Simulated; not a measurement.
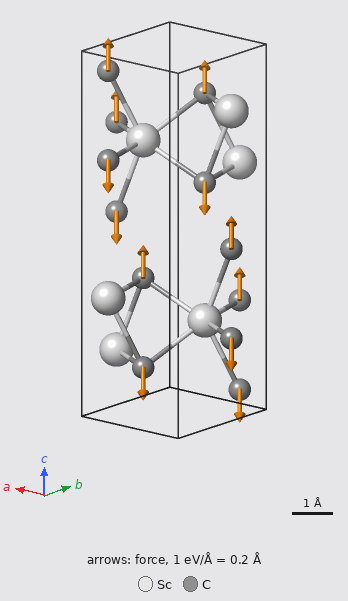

Starting geometry of crystalline ScC2 (built on the 2H molybdenite_194 type) (coarse preliminary run) with the computed forces as orange arrows. A ball-and-stick model of the cell of the calculation, seen from a free direction.

Case: 2H molybdenite type (P6_3/mmc, No. 194).

These are results of an electronic-structure code, DFT PBE, scalar-relativistic, plane waves, PAW, not measurements. Set-up: plane-wave cutoff 420 eV; k-point mesh 6 × 6 × 2; occupations gaussian; smearing width 0.1 eV; no spin polarisation; cell and atoms relaxed; force threshold 0.04 eV/Å; at most 70 steps.

Q: Is this structure relaxed? If not, where do the atoms go?

A: It isn't relaxed: the largest force vector, on C atoms, is 4.74 eV/Å. The atoms end up moving mostly along the starting forces (cosine between the two patterns 1.00). The largest moves relative to the cell, 0.88 Å, are those of C atoms. Sc stays in place. The drawn cell changes as follows: a = b 2.678 → 2.712 Å (+1.3 %), c 10.418 → 8.552 Å (−17.9 %); the volume changes by −15.8 %. Among the contacts that change: C–Sc 3.933 → 2.351 Å, C–C 3.074 → 1.623 Å, C–Sc 2.005 → 2.481 Å, Sc–Sc 2.678 → 2.712 Å. New near contacts form: C–C (3.07 → 1.62 Å), C–Sc (3.93 → 2.35 Å). Among the angles between lasting bonds that change: C–Sc–C 79.1° → 101.7°, C–Sc–C 83.8° → 66.3°, Sc–C–Sc 83.8° → 66.3°. The space group stays P6_3/mmc (No. 194). After 12 accepted moves (13 points after the start) the energy has fallen by 3112 meV per atom. Largest force component: 4.7 eV/Å at the start, 0.00098 eV/Å at the end. The pressure goes from 65.49 to −0.14 GPa. At 1 point the geometry stayed and the basis and grid were re-selected for the new cell (energy shift of 1.2 meV per atom at most each time). Cost: 20 s on 1 thread of Arm Neoverse V2 (shared host), peak memory 0.33 GiB.

Limits of the set-up: the k-point mesh may be coarse for a cell with partly filled bands.
